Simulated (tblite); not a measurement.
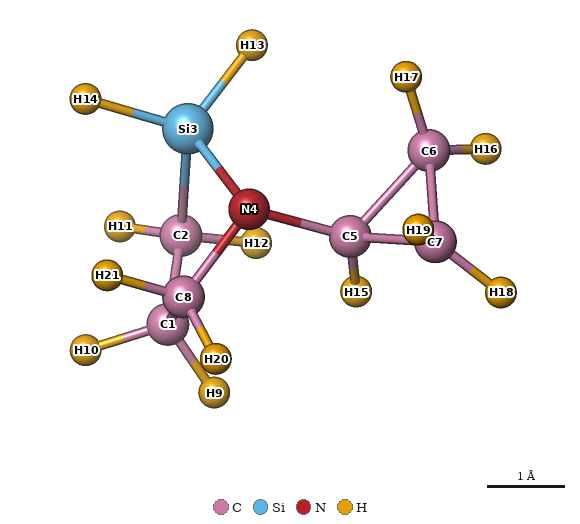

C6H13NSi, before the relaxation. Style: ball-and-stick. Shown at a tilt.

All numbers below come from GFN2-xTB geometry optimisation, gas phase in tblite.

```xyz
21

C    -1.6073   -1.0881    0.1915
C    -1.8926    0.0895   -0.7153
Si   -0.9919    1.4371    0.2742
N     0.2541    0.2825    0.8527
C     1.0523   -0.1637   -0.2816
C     2.0431    0.8748   -0.8124
C     2.5345   -0.3540   -0.0536
C    -0.6255   -0.7889    1.2467
H    -1.3407   -2.0189   -0.3735
H    -2.6020   -1.3351    0.6846
H    -2.9436    0.2934   -0.8732
H    -1.3585   -0.0735   -1.6726
H    -0.4531    2.4754   -0.5870
H    -1.8675    1.9224    1.3194
H     0.6007   -0.8637   -0.9964
H     2.2254    0.8618   -1.8802
H     2.1368    1.8481   -0.2734
H     3.0470   -1.0774   -0.7335
H     2.9539   -0.2101    0.9592
H     0.0056   -1.6524    1.5503
H    -1.1796   -0.4423    2.1734
```

> Predict the outcome.

The energy falls by 1.170 eV in 147 geometry steps. The atom that moves furthest after the best rigid fit is H12 (2.51 Å). By element the largest moves are H 2.51 Å, N 1.24 Å, C 1.14 Å, Si 0.72 Å. Some distances before and after: Si3–N4 1.795 → 1.717 Å, C1–C8 1.472 → 1.525 Å, C1–H10 1.137 → 1.092 Å, N4–C5 1.457 → 1.416 Å. Bond angles that change, for instance: Si3–N4–C5 109.1° → 127.8°, Si3–N4–C8 98.2° → 113.6°, C6–C7–H18 111.5° → 118.8°. Among other motions, torsion angles change about C2–Si3 by about 55°, C1–C2 by about 55°, C1–C8 by about 20°.

History of the run:

```
step  E − E(0), eV
   0        0.0000
   1       -0.3161
   2       -0.3808
   3       -0.4339
   4       -0.4565
   5       -0.4837
   6       -0.5015
   7       -0.5150
   8       -0.5253
   9       -0.5363
  10       -0.5465
  17       -0.5991
  24       -0.7010
  32       -0.7796
  39       -0.8482
  46       -0.9112
  53       -0.9946
  60       -1.0681
  68       -1.0972
  75       -1.1193
  82       -1.1313
  89       -1.1354
  97       -1.1386
 104       -1.1436
 111       -1.1479
 118       -1.1515
 125       -1.1545
 133       -1.1621
 140       -1.1692
 147       -1.1704
```

The structure at the end:

```xyz
21

C    -2.0819   -1.0979    0.1157
C    -2.3850    0.3909    0.2662
Si   -0.8157    1.2327   -0.3921
N     0.1060   -0.2111   -0.2770
C     1.5109   -0.3546   -0.3793
C     2.3722    0.8074   -0.7495
C     2.4318    0.2555    0.6451
C    -0.5946   -1.2960    0.3879
H    -2.2898   -1.4023   -0.9114
H    -2.6854   -1.7149    0.7844
H    -2.5419    0.6367    1.3162
H    -3.2950    0.6614   -0.2630
H    -0.8793    1.6823   -1.7867
H    -0.4160    2.3524    0.4770
H     1.8013   -1.3273   -0.7725
H     3.2083    0.6319   -1.4094
H     1.8949    1.7633   -0.8934
H     3.3115   -0.2905    0.9507
H     1.9777    0.8408    1.4297
H    -0.2438   -2.2558   -0.0085
H    -0.3951   -1.2880    1.4690
```

The end point in the same view:

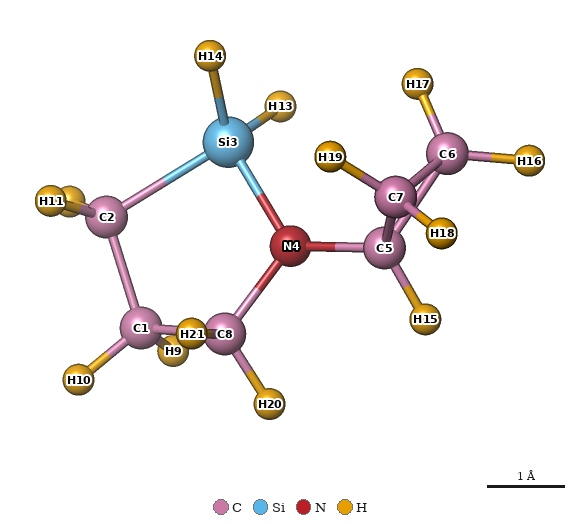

Timing: the GFN2-xTB geometry optimisation behind this (21 atoms in its input) took 1.1 s of wall time on one thread of Arm Neoverse V2, with a peak memory of 0.18 GiB. The host was shared, so the time is rough.
